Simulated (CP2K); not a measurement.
# [SiPH6]+ (SMILES [SiH3][PH3+]) at AM1

Aim: the energy difference between two shapes of [SiPH6]+ at AM1, from 2 runs. 

Program for the calculation: CP2K 2026.2.

4 further runs of the same task are left out: 2 that didn't finish, 2 set aside as unsound or not needed.

**1. The structure to begin with**

The species is [SiPH6]+ (8 atoms), meant as a singlet with charge +1. SMILES: `[SiH3][PH3+]`. The coordinates come from a GFN2-xTB relaxation.

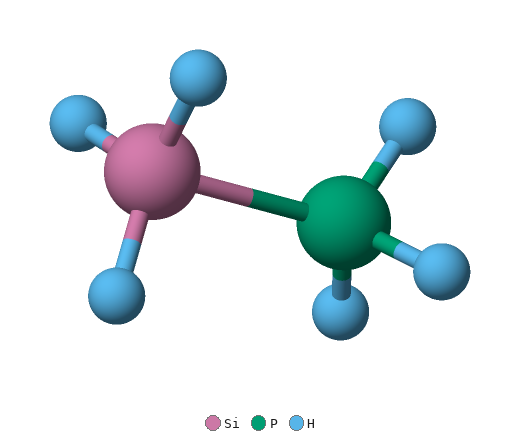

The structure, seen from a chosen angle (silicon pink, phosphorus teal, hydrogen blue).

**2. Energy and forces at AM1**

Input file molecule.xyz:

```xyz
8

Si    -0.470960     0.566370    -1.099950
P      0.365010    -0.443380     0.859200
H     -0.094330    -0.437370    -2.091670
H     -1.888550     0.663780    -0.763060
H      0.295360     1.809660    -1.096990
H      0.210770     0.229090     2.051630
H      1.715080    -0.712290     0.918170
H     -0.132380    -1.675860     1.222670
```

Input file calc.inp:

```
&GLOBAL
    PROJECT calc
    RUN_TYPE ENERGY_FORCE
    PRINT_LEVEL MEDIUM
&END GLOBAL

&FORCE_EVAL
    METHOD QUICKSTEP
    &DFT
        CHARGE 1
        MULTIPLICITY 1
        &QS
            METHOD AM1
            EPS_DEFAULT 1.0E-10
            &SE
                &COULOMB
                    CUTOFF [angstrom] 50
                    RC_RANGE [angstrom] 0
                &END COULOMB
                &EXCHANGE
                    CUTOFF [angstrom] 50
                    RC_RANGE [angstrom] 0
                &END EXCHANGE
            &END SE
        &END QS
        &POISSON
            PERIODIC NONE
            POISSON_SOLVER ANALYTIC
        &END POISSON
        &SCF
            SCF_GUESS ATOMIC
            EPS_SCF 1.0E-07
            MAX_SCF 100
            ADDED_MOS 4
            &DIAGONALIZATION
                ALGORITHM STANDARD
            &END DIAGONALIZATION
            &MIXING
                METHOD DIRECT_P_MIXING
                ALPHA 0.4
            &END MIXING
        &END SCF
        &PRINT
            &MOMENTS
                PERIODIC F
                REFERENCE COM
                MAX_MOMENT 1
            &END MOMENTS
            &MO ON
                ENERGIES T
                OCCUPATION_NUMBERS T
                NDIGITS 6
                &EACH
                    QS_SCF 0
                &END EACH
                ADD_LAST NUMERIC
            &END MO
            &HIRSHFELD OFF
            &END HIRSHFELD
        &END PRINT
    &END DFT
    &SUBSYS
        &CELL
            ABC [angstrom] 19.6 19.5 20.1
            PERIODIC NONE
        &END CELL
        &TOPOLOGY
            COORD_FILE_NAME molecule.xyz
            COORD_FILE_FORMAT XYZ
            &CENTER_COORDINATES
            &END CENTER_COORDINATES
        &END TOPOLOGY
    &END SUBSYS
    &PRINT
        &FORCES ON
        &END FORCES
    &END PRINT
&END FORCE_EVAL
```

Command:

```bash
$ OMP_NUM_THREADS=1 cp2k.psmp -i calc.inp -o calc.out
```

Standard output:

```text
CP2K| version string:                                       CP2K version 2026.2
[...]
 GLOBAL| Method name                                                        CP2K
[...]
 GLOBAL| Run type                                                   ENERGY_FORCE
[...]
                             - Atoms:                                          8
[...]
                             - Spherical basis functions:                     14
[...]
 Number of electrons:                                                         14
[...]
     1 P_Mix/Diag. 0.40E+00    0.0     0.91410433        -7.6050052355 -7.61E+00
[...]
    19 DIIS/Diag.  0.28E-07    0.0     0.00000007       -10.4672181165 -7.64E-14
  *** SCF run converged in    19 steps ***
  Core-core repulsion energy [eV]:                            511.36982798321685
  Core Hamiltonian energy [eV]:                              -391.91460737981197
  Two-electron integral energy [eV]:                         -808.56542136297708
  Electronic energy [eV]:                                    -796.19731806130051
  Total energy [eV]:                                         -284.82749007808371
  Atomic reference energy [eV]:                               293.35053776427714
  Heat of formation [kcal/mol]:                               196.54616441333607
[...]
 SE_DIPOLE| Moment [Debye]         -0.54351124       0.64631900      -1.25866428
 SE_DIPOLE| Derivative [a.u.]       0.00000000       0.00000000       0.00000000
 ENERGY| Total FORCE_EVAL ( QS ) energy [hartree]            -10.467218116489063
 FORCES| Atomic forces [hartree/bohr]
 FORCES|   Atom     x               y               z               |f|
 FORCES|      1 -5.32220077E-03  6.50779600E-03 -1.26183279E-02   1.51624348E-02
 FORCES|      2  3.91152717E-03 -4.51187469E-03  8.71477591E-03   1.05642973E-02
 FORCES|      3 -1.05649476E-03  3.12464182E-03  4.12784115E-03   5.28380925E-03
 FORCES|      4  5.14776906E-03 -6.83334816E-04 -5.18425138E-04   5.21873906E-03
 FORCES|      5 -2.39956777E-03 -4.70022647E-03  6.99095338E-04   5.32341888E-03
 FORCES|      6 -1.41810774E-03  3.40133566E-03  2.17132473E-03   4.27723800E-03
 FORCES|      7  3.77212831E-03  8.88925473E-05 -1.76314479E-03   4.16479692E-03
 FORCES|      8 -2.63505351E-03 -3.22723005E-03 -8.13139321E-04   4.24496365E-03
 FORCES| Sum     6.41847686E-17  4.16333634E-17  1.11022302E-16
 FORCES| Total atomic force                                       1.34829422E-16
[...]
```

Run time: 0.48 s. Hardware: 1 thread of Arm Neoverse N1, shared host; peak memory 0.14 GiB.

**3. The distorted shape at the same level**

Input file molecule.xyz:

```xyz
8

Si    -0.462779     0.587736    -1.125728
P      0.352756    -0.449861     0.870085
H     -0.085048    -0.434193    -2.102882
H     -1.923256     0.672301    -0.753033
H      0.292267     1.859223    -1.075631
H      0.230569     0.241611     2.043313
H      1.727252    -0.718143     0.891352
H     -0.108958    -1.690357     1.217266
```

Input file mol.inp:

```
&GLOBAL
  PROJECT mol
  RUN_TYPE ENERGY_FORCE
  PRINT_LEVEL MEDIUM
&END

&FORCE_EVAL
  METHOD QUICKSTEP
  &DFT
    CHARGE 1
    ! Quickstep
    &QS
      METHOD AM1
      EPS_DEFAULT 1.0E-10
      &SE
        &COULOMB
          CUTOFF [angstrom] 50
          RC_RANGE [angstrom] 0
        &END
        &EXCHANGE
          CUTOFF [angstrom] 50
          RC_RANGE [angstrom] 0
        &END
      &END
    &END
    &POISSON
      PERIODIC NONE
      POISSON_SOLVER ANALYTIC
    &END
    &SCF
      SCF_GUESS ATOMIC
      EPS_SCF 1.0E-07
      MAX_SCF 100
      ADDED_MOS 4
      &DIAGONALIZATION
        ALGORITHM STANDARD
      &END
      &MIXING
        METHOD DIRECT_P_MIXING
        ALPHA 0.4
      &END
    &END
    &PRINT
      &MOMENTS
        PERIODIC F
        REFERENCE COM
        MAX_MOMENT 1
      &END
      &MO ON
        ENERGIES T
        OCCUPATION_NUMBERS T
        NDIGITS 6
        &EACH
          QS_SCF 0
        &END
        ADD_LAST NUMERIC
      &END
      &HIRSHFELD OFF
      &END
    &END
  &END
  &SUBSYS
    &CELL
      ABC 19.7 19.5 20.1
      PERIODIC NONE
    &END
    &TOPOLOGY
      COORD_FILE_NAME molecule.xyz
      COORD_FILE_FORMAT XYZ
      &CENTER_COORDINATES
      &END
    &END
  &END
  ! extra output
  &PRINT
    &FORCES ON
    &END
  &END
&END
```

Command:

```bash
$ OMP_NUM_THREADS=1 cp2k.psmp -i mol.inp > mol.out 2>&1
```

Standard output:

```text
CP2K| version string:                                       CP2K version 2026.2
[...]
 GLOBAL| Method name                                                        CP2K
[...]
 GLOBAL| Run type                                                   ENERGY_FORCE
[...]
                             - Atoms:                                          8
[...]
                             - Spherical basis functions:                     14
[...]
 Number of electrons:                                                         14
[...]
     1 P_Mix/Diag. 0.40E+00    0.0     0.92467869        -7.6240257585 -7.62E+00
[...]
    22 DIIS/Diag.  0.12E-06    0.0     0.00000008       -10.4659190244 -2.50E-13
  *** SCF run converged in    22 steps ***
  Core-core repulsion energy [eV]:                            507.57791880339704
  Core Hamiltonian energy [eV]:                              -392.09595192087187
  Two-electron integral energy [eV]:                         -800.54821373480047
  Electronic energy [eV]:                                    -792.37005878827210
  Total energy [eV]:                                         -284.79213998487506
  Atomic reference energy [eV]:                               293.35053776427714
  Heat of formation [kcal/mol]:                               197.36135699322378
[...]
 SE_DIPOLE| Moment [Debye]         -0.60704828       0.53282937      -0.99497090
 SE_DIPOLE| Derivative [a.u.]       0.00000000       0.00000000       0.00000000
 ENERGY| Total FORCE_EVAL ( QS ) energy [hartree]            -10.465919024410756
 FORCES| Atomic forces [hartree/bohr]
 FORCES|   Atom     x               y               z               |f|
 FORCES|      1 -1.57025517E-02  8.62537658E-03 -2.29564214E-03   1.80620382E-02
 FORCES|      2  1.50935054E-02 -2.56671587E-03 -1.79444802E-03   1.54149920E-02
 FORCES|      3 -1.16187181E-03  5.09745182E-03  4.23124755E-03   6.72587667E-03
 FORCES|      4  1.91228104E-02 -1.13684092E-03 -5.46280323E-03   1.99202536E-02
 FORCES|      5 -5.20642172E-03 -1.02555821E-02 -1.03344423E-03   1.15478049E-02
 FORCES|      6 -2.14862361E-03  3.75969942E-03  6.07354946E-03   7.45921753E-03
 FORCES|      7 -5.28296207E-03  2.06709754E-03 -1.10449583E-03   5.77948886E-03
 FORCES|      8 -4.71388482E-03 -5.59048649E-03  1.38603643E-03   7.44280500E-03
 FORCES| Sum    -1.56125113E-17 -2.77555756E-17  5.55111512E-17
 FORCES| Total atomic force                                       6.39969562E-17
[...]
```

It took 0.48 s on 1 thread of Arm Neoverse N1, shared host; peak memory 0.14 GiB.

**4. What came out**

At AM1:

| quantity | value |
| --- | --- |
| first shape: total energy | -10.46722 Eh |
| first shape: HOMO energy | -17.47 eV |
| first shape: LUMO energy | -7.03 eV |
| first shape: HOMO–LUMO gap | 10.44 eV |
| first shape: heat of formation at this unrelaxed shape | 196.5 kcal/mol |
| first shape: largest force on an atom | 0.780 eV/Å |
| distorted shape: total energy | -10.46592 Eh |
| distorted shape: HOMO energy | -17.30 eV |
| distorted shape: LUMO energy | -7.02 eV |
| distorted shape: HOMO–LUMO gap | 10.28 eV |
| distorted shape: heat of formation at this unrelaxed shape | 197.4 kcal/mol |
| distorted shape: largest force on an atom | 1.024 eV/Å |
| energy change with the atoms displaced | 0.035 eV |

What this shows: With the atoms displaced the energy rises by 0.04 eV (3.4 kJ/mol). The first shape isn't relaxed at this level, so the change isn't measured from a minimum. The largest force (first shape) is 0.78 eV/Å: the shape isn't a stationary point for this species at this level.
